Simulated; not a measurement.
# CO (+2): energies up the ladder

Aim: energies up the ladder, for CO (+2), with the cost of each level. Charge +2.

Program: an electronic-structure code. Level of theory: the levels named in each step. These are calculated values, not measurements.

### 1 The structure to begin with

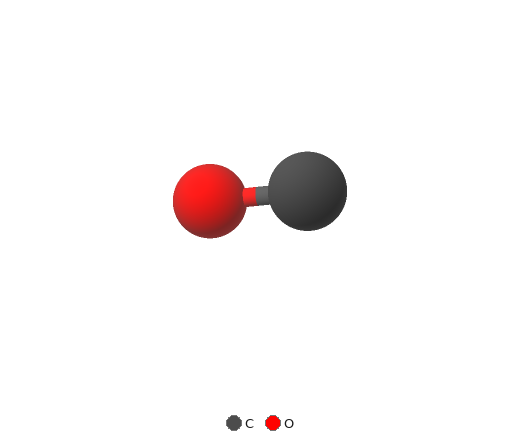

Start, viewed from a chosen angle; carbon dark grey, oxygen red.

Coordinates:

```xyz
2

C     0.0000    0.0000    0.0000
O     0.0000    0.0000    1.0573
```

### 2 A rough first relaxation, PBE-D4/def2-SVP

File input.yaml:

```yaml
crystal:
  periodic: [false, false, false]
  atoms:
    - { symbol: C, position_ang: [0.0, 0.0, 0.0] }
    - { symbol: O, position_ang: [0.0, 0.0, 1.05733] }
total_charge: 2
basis:
  gaussian: { orbitals: def2-SVP }
hamiltonian:
  xc: pbe
  dispersion: d4
relax:
  f_tol: 0.03
  max_steps: 200
```

Run with:

```sh
> dft run input.yaml --threads 1 --pin off --max-ram 2560MiB --backend cpu --events-out ev --progress --plain --runs-dir out
```

The log of the run, cut to the lines that bear on the results:

```text
Warning: RAYON_NUM_THREADS=1 ignored (pool sized by the plan → 1); use --threads N
[...]
Functional definition: PBE
[...]
301 factors; their error is unknown
[...]
mean field -3035.58559053 eV, -111.5557128580 hartree, gradient 9.8e-6 eV, S^2 0.000000; 0 other end points of the search recorded, 0 dependent functions left out
[...]
reference -3035.58560288 eV, -111.5557133121 hartree; 6, 6 occupied and 22, 22 virtual orbitals, 301 factors
relax step   1: F+E_penalty+E_count = -3035.59042051 eV  Δ(F+E_penalty+E_count) = +0.000e0 eV  max|allowed force component| = 1.409e1 eV/Å  Δτ_max = 0.0000 Å  (26 SCF iters, accepted)
[...]
relax step   4: F+E_penalty+E_count = -3036.16503955 eV  Δ(F+E_penalty+E_count) = -9.387e-5 eV  max|allowed force component| = 5.973e-2 eV/Å  Δτ_max = 0.0010 Å  (23 SCF iters, accepted)
[...]
relax step   5: F+E_penalty+E_count = -3036.16505599 eV  Δ(F+E_penalty+E_count) = -1.644e-5 eV  max|allowed force component| = 1.843e-4 eV/Å  Δτ_max = 0.0003 Å  (17 SCF iters, accepted)
301 factors; their error is unknown
[...]
mean field -3036.16023498 eV, -111.5768306523 hartree, gradient 2.2e-5 eV, S^2 0.000000; 4 other end points of the search recorded, 0 dependent functions left out
[...]
reference -3036.16024810 eV, -111.5768311344 hartree; 6, 6 occupied and 22, 22 virtual orbitals, 301 factors
Total energy: -3036.16506911 eV, -111.5770083032 hartree
Atom 0 at    -0.000000    -0.000000    -0.045747 Å, force     0.000000     0.000000     0.000184 eV/Å
Atom 1 at     0.000000     0.000000     1.103077 Å, force    -0.000000    -0.000000    -0.000184 eV/Å
Dipole moment:    -0.000000     0.000000    -0.900061 e Å
```

It took 3.8 s on 1 thread of Intel Xeon at 2.50GHz (Skylake/Cascade Lake), shared host; peak memory 0.09 GiB.

Relaxation path:

| step | E - E(step 1) (eV) | largest force component (eV/Å) |
| --- | --- | --- |
| 1 | 0.0000 | 14.0863 |
| 2 | -0.5723 | 0.6986 |
| 3 | -0.5745 | 0.1539 |
| 4 | -0.5746 | 0.0597 |
| 5 | -0.5746 | 0.0002 |

Step 1 is the start.

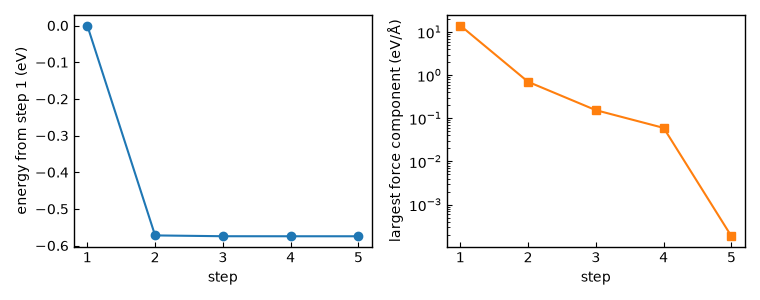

Energy and largest force along the relaxation.

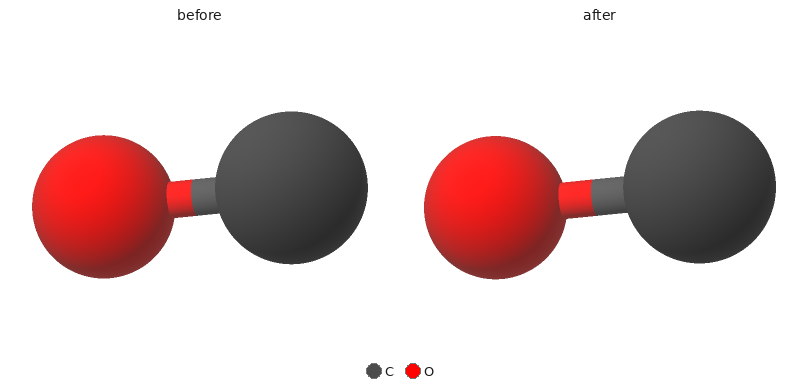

The structure before (left) and after (right) the relaxation, drawn at the same scale.

Before: Bond lengths: C1–O2 1.057 Å.

After: Bond lengths: C1–O2 1.149 Å.

### 3 Relaxation, PBE0-D4/def2-TZVPP

File input.yaml:

```yaml
crystal:
  periodic: [false, false, false]
  atoms:
    - { symbol: C, position_ang: [0.0, 0.0, -0.04574745] }
    - { symbol: O, position_ang: [0.0, 0.0, 1.10307745] }
total_charge: 2
basis:
  gaussian: { orbitals: def2-TZVPP }
hamiltonian:
  xc: pbe0
  dispersion: d4
relax:
  f_tol: 0.002
  max_steps: 150
```

Run with:

```sh
> dft run input.yaml --threads 1 --pin off --max-ram 2560MiB --backend cpu --events-out ev --progress --plain --runs-dir out
```

The log of the run, cut to the lines that bear on the results:

```text
Warning: RAYON_NUM_THREADS=1 ignored (pool sized by the plan → 1); use --threads N
[...]
Functional definition: PBE0
[...]
331 factors; their error is unknown
[...]
mean field -3038.99266210 eV, -111.6809204290 hartree, gradient 1.4e-6 eV, S^2 0.000000; 0 other end points of the search recorded, 0 dependent functions left out
[...]
reference -3038.99267244 eV, -111.6809208089 hartree; 6, 6 occupied and 56, 56 virtual orbitals, 331 factors
relax step   1: F+E_penalty+E_count = -3038.99656747 eV  Δ(F+E_penalty+E_count) = +0.000e0 eV  max|allowed force component| = 2.324e0 eV/Å  Δτ_max = 0.0000 Å  (29 SCF iters, accepted)
[...]
relax step   3: F+E_penalty+E_count = -3039.02308675 eV  Δ(F+E_penalty+E_count) = -3.123e-4 eV  max|allowed force component| = 1.823e-2 eV/Å  Δτ_max = 0.0013 Å  (31 SCF iters, accepted)
[...]
relax step   4: F+E_penalty+E_count = -3039.02308820 eV  Δ(F+E_penalty+E_count) = -1.450e-6 eV  max|allowed force component| = 1.168e-4 eV/Å  Δτ_max = 0.0001 Å  (20 SCF iters, accepted)
331 factors; their error is unknown
mean field -3039.01918118 eV, -111.6818949873 hartree, gradient 5.8e-5 eV, S^2 0.000000; 1 other end points of the search recorded, 0 dependent functions left out
[...]
reference -3039.01919139 eV, -111.6818953624 hartree; 6, 6 occupied and 56, 56 virtual orbitals, 331 factors
Total energy: -3039.02309841 eV, -111.6820389427 hartree
Atom 0 at     0.000000    -0.000000    -0.034669 Å, force     0.000000    -0.000000     0.000117 eV/Å
Atom 1 at    -0.000000     0.000000     1.091999 Å, force    -0.000000     0.000000    -0.000117 eV/Å
Dipole moment:    -0.000000     0.000000    -0.948503 e Å
```

Wall time 5.3 s (1 thread of Intel Xeon at 2.50GHz (Skylake/Cascade Lake), shared host); peak memory 0.1 GiB.

The steps of the relaxation:

```csv
step,E - E(step 1) (eV),largest force component (eV/Å)
1,0.0000,2.3243
2,-0.0262,0.2664
3,-0.0265,0.0182
4,-0.0265,0.0001
```

Step 1 is the start.

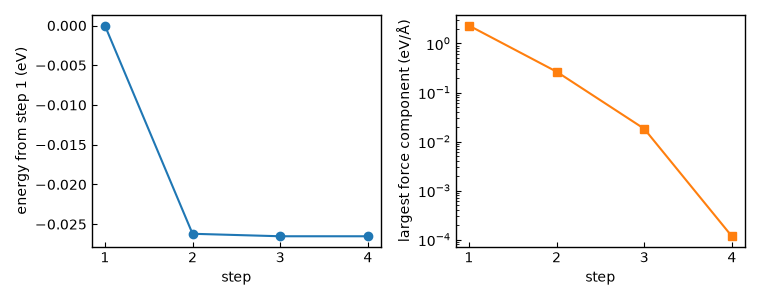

Energy and largest force along the relaxation.

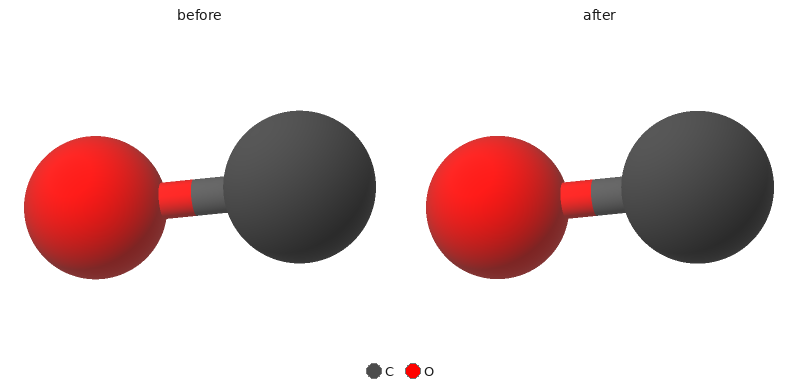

The structure before (left) and after (right) the relaxation, drawn at the same scale. The change is too small to see at this scale.

Before: Bond lengths: C1–O2 1.149 Å.

After: Bond lengths: C1–O2 1.127 Å.

### 4 Frequencies, PBE0-D4/def2-TZVPP

File input.yaml:

```yaml
crystal:
  periodic: [false, false, false]
  atoms:
    - { symbol: C, position_ang: [0.0, 0.0, -0.03466903] }
    - { symbol: O, position_ang: [0.0, 0.0, 1.09199903] }
total_charge: 2
basis:
  gaussian: { orbitals: def2-TZVPP }
hamiltonian:
  xc: pbe0
  dispersion: d4
phonons: {}
```

Run with:

```sh
> dft run input.yaml --threads 1 --pin off --max-ram 2560MiB --backend cpu --events-out ev --progress --plain --runs-dir out
```

The log of the run, cut to the lines that bear on the results:

```text
Warning: RAYON_NUM_THREADS=1 ignored (pool sized by the plan → 1); use --threads N
[...]
[... 1 set-up line as earlier in the session ...]
[...]
331 factors; their error is unknown
[...]
mean field -3039.01918118 eV, -111.6818949873 hartree, gradient 2.5e-6 eV, S^2 0.000000; 0 other end points of the search recorded, 0 dependent functions left out
[...]
reference -3039.01919139 eV, -111.6818953624 hartree; 6, 6 occupied and 56, 56 virtual orbitals, 331 factors
[...]
331 factors; their error is unknown
mean field -3039.01918118 eV, -111.6818949872 hartree, gradient 1.8e-6 eV, S^2 0.000000; 0 other end points of the search recorded, 0 dependent functions left out
[...]
reference -3039.01919139 eV, -111.6818953624 hartree; 6, 6 occupied and 56, 56 virtual orbitals, 331 factors
[...]
331 factors; their error is unknown
[...]
reference -3039.01919139 eV, -111.6818953624 hartree; 6, 6 occupied and 56, 56 virtual orbitals, 331 factors
[...]
331 factors; their error is unknown
mean field -3039.01882560 eV, -111.6818819199 hartree, gradient 1.8e-6 eV, S^2 0.000000; 0 other end points of the search recorded, 0 dependent functions left out
[...]
reference -3039.01883582 eV, -111.6818822956 hartree; 6, 6 occupied and 56, 56 virtual orbitals, 331 factors
[...]
331 factors; their error is unknown
mean field -3039.01882112 eV, -111.6818817551 hartree, gradient 1.7e-6 eV, S^2 0.000000; 0 other end points of the search recorded, 0 dependent functions left out
[...]
reference -3039.01883131 eV, -111.6818821297 hartree; 6, 6 occupied and 56, 56 virtual orbitals, 331 factors
Total energy: -3039.02309841 eV, -111.6820389427 hartree
Atom 0 at     0.000000     0.000000    -0.034669 Å, force     0.000000     0.000000     0.000118 eV/Å
Atom 1 at     0.000000     0.000000     1.091999 Å, force    -0.000000    -0.000000    -0.000118 eV/Å
Dipole moment:    -0.000000     0.000000    -0.948503 e Å
Vibrations: 2130.42 cm⁻¹, zero-point energy 0.132069 eV
```

It took 11 s on 1 thread of Intel Xeon at 2.50GHz (Skylake/Cascade Lake), shared host; peak memory 0.1 GiB.

Harmonic frequencies (cm⁻¹; negative: imaginary): 2130.

### 5 Single point, PBE-D4/def2-TZVPP

Edit input.yaml of step 4 so:

```diff
@@ -9,4 +9,3 @@
 hamiltonian:
-  xc: pbe0
+  xc: pbe
   dispersion: d4
-phonons: {}
```

Run with:

```sh
> dft run input.yaml --threads 1 --pin off --max-ram 2560MiB --backend cpu --events-out ev --progress --plain --runs-dir out
```

The log of the run:

```text
Warning: RAYON_NUM_THREADS=1 ignored (pool sized by the plan → 1); use --threads N
Engine: dft, x86_64-unknown-linux-gnu
[... 1 set-up line as earlier in the session ...]
  parameter kappa = 0.804
  parameter beta = 0.06672455060314922
  exchange = pbe_x(kappa = kappa, mu = beta*pi^2/3)
  correlation = pbe_c(beta = beta)
331 factors; their error is unknown
mean field evaluation 1: about -2995.2480 eV, gradient 1.6e2 eV
mean field evaluation 2: about -2775.4578 eV, gradient 2.8e2 eV
mean field evaluation 4: about -3024.0664 eV, gradient 9.5e1 eV
mean field evaluation 8: about -3039.7727 eV, gradient 1.4e0 eV
mean field evaluation 16: about -3039.7752 eV, gradient 1.0e-4 eV
mean field evaluation 32: about -3026.3592 eV, gradient 5.1e1 eV
mean field -3039.77517779 eV, -111.7096773501 hartree, gradient 1.5e-5 eV, S^2 0.000000; 3 other end points of the search recorded, 0 dependent functions left out
reference -3039.77519191 eV, -111.7096778689 hartree; 6, 6 occupied and 56, 56 virtual orbitals, 331 factors
Total energy: -3039.78001506 eV, -111.7098551167 hartree
```

Wall time 2 s (1 thread of Intel Xeon at 2.50GHz (Skylake/Cascade Lake), shared host); peak memory 0.085 GiB.

### 6 Single point, r2SCAN-D4/def2-TZVPP

Edit input.yaml of step 5 so:

```diff
@@ -9,3 +9,3 @@
 hamiltonian:
-  xc: pbe
+  xc: r2scan
   dispersion: d4
```

Run with:

```sh
> dft run input.yaml --threads 1 --pin off --max-ram 2560MiB --backend cpu --events-out ev --progress --plain --runs-dir out
```

The log of the run:

```text
Warning: RAYON_NUM_THREADS=1 ignored (pool sized by the plan → 1); use --threads N
[... 1 set-up line as earlier in the session ...]
Functional definition: r2SCAN
  parameter k0 = 0.174
  parameter k1 = 0.065
  parameter a1 = 4.9479
  exchange = r2scan_x(k0 = k0, k1 = k1, a1 = a1)
  correlation = r2scan_c
331 factors; their error is unknown
mean field evaluation 1: about -3001.6091 eV, gradient 1.5e2 eV
mean field evaluation 2: about -2803.2167 eV, gradient 2.7e2 eV
mean field evaluation 4: about -3037.2166 eV, gradient 4.7e1 eV
mean field evaluation 8: about -3041.0102 eV, gradient 7.5e-1 eV
mean field evaluation 16: about -3041.0101 eV, gradient 9.1e-6 eV
mean field evaluation 32: about -3033.3649 eV, gradient 5.6e0 eV
mean field -3041.01008376 eV, -111.7550593077 hartree, gradient 9.1e-6 eV, S^2 0.000000; 3 other end points of the search recorded, 0 dependent functions left out
reference -3041.01008699 eV, -111.7550594261 hartree; 6, 6 occupied and 56, 56 virtual orbitals, 331 factors
Total energy: -3041.01115015 eV, -111.7550984967 hartree
```

Run time: 4 s. Hardware: 1 thread of Intel Xeon at 2.50GHz (Skylake/Cascade Lake), shared host; peak memory 0.094 GiB.

### 7 Single point, B3LYP-D4/def2-TZVPP

Edit input.yaml of step 6 so:

```diff
@@ -9,3 +9,3 @@
 hamiltonian:
-  xc: r2scan
+  xc: { name: B3LYP }
   dispersion: d4
```

Run with:

```sh
> dft run input.yaml --threads 1 --pin off --max-ram 2560MiB --backend cpu --events-out ev --progress --plain --runs-dir out
```

The log of the run:

```text
Warning: RAYON_NUM_THREADS=1 ignored (pool sized by the plan → 1); use --threads N
[... 1 set-up line as earlier in the session ...]
Functional definition: B3LYP
  parameter a0 = 0.2
  parameter ax = 0.72
  parameter ac = 0.81
  exchange = (1 - a0 - ax)*slater_x + ax*b88_x + a0*exact_x
  correlation = (1 - ac)*vwn_rpa_c + ac*lyp_c
331 factors; their error is unknown
mean field evaluation 1: about -3002.8879 eV, gradient 1.5e2 eV
mean field evaluation 2: about -2800.5749 eV, gradient 2.7e2 eV
mean field evaluation 4: about -3040.9707 eV, gradient 3.0e1 eV
mean field evaluation 8: about -3042.4553 eV, gradient 2.0e-2 eV
mean field evaluation 16: about -3042.4655 eV, gradient 6.0e-6 eV
mean field -3042.46546763 eV, -111.8085436782 hartree, gradient 6.0e-6 eV, S^2 0.000000; 0 other end points of the search recorded, 0 dependent functions left out
reference -3042.46557295 eV, -111.8085475488 hartree; 6, 6 occupied and 56, 56 virtual orbitals, 331 factors
Total energy: -3042.47343057 eV, -111.8088363107 hartree
```

It took 1.5 s on 1 thread of Intel Xeon at 2.50GHz (Skylake/Cascade Lake), shared host; peak memory 0.091 GiB.

[end of part 1 of 2]
